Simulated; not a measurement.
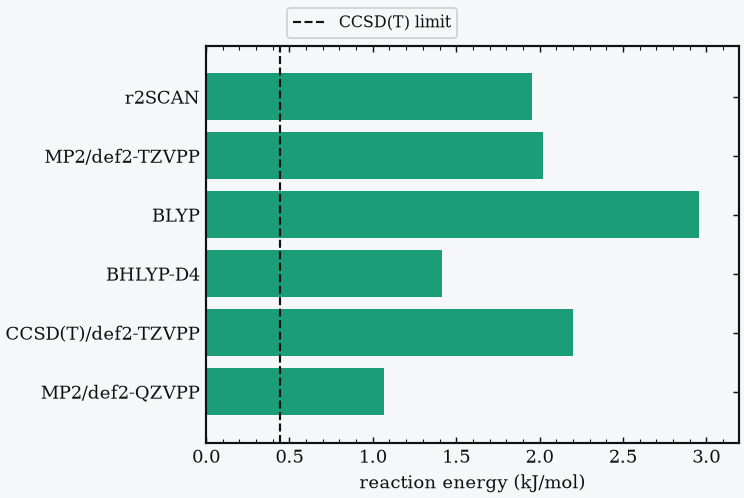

Electronic reaction energy of GaHSF₂ ([F][Ga]([F])[SH]) + CH₄S (CS) → CH₃F₂GaS (C[S][Ga]([F])[F]) + H₂S (S) (SMILES in brackets) at several levels (functionals in def2-TZVPP unless a basis is named), isolated molecules at PBE0-D4 triple-zeta geometries, minima by their frequencies, no zero-point or thermal terms. The line is frozen-core CCSD(T) at the basis limit (MP2 extrapolated from triple and quadruple zeta, plus CCSD(T) less MP2 in a smaller set). No dispersion term is added to r2SCAN and BLYP. The distance of MP2/def2-TZVPP, CCSD(T)/def2-TZVPP and MP2/def2-QZVPP to the limit includes basis error.

### Which level comes closest to the line (CCSD(T) limit), and which misses most?

Closest MP2/def2-QZVPP (1.1 kJ/mol), against 0.4 kJ/mol; farthest BLYP (3.0 kJ/mol).

### Give the values.

| level | kJ/mol | less CCSD(T) limit |
| --- | --- | --- |
| r2SCAN | 2.0 | 1.5 |
| MP2/def2-TZVPP | 2.0 | 1.6 |
| BLYP | 3.0 | 2.5 |
| BHLYP-D4 | 1.4 | 1.0 |
| CCSD(T)/def2-TZVPP | 2.2 | 1.8 |
| MP2/def2-QZVPP | 1.1 | 0.6 |
| CCSD(T) limit | 0.4 | 0.0 |

Caveats: no scalar relativity up to krypton; outer-core shells are correlated without core-valence functions, which makes the correlated values less sure; one conformer of each flexible molecule.
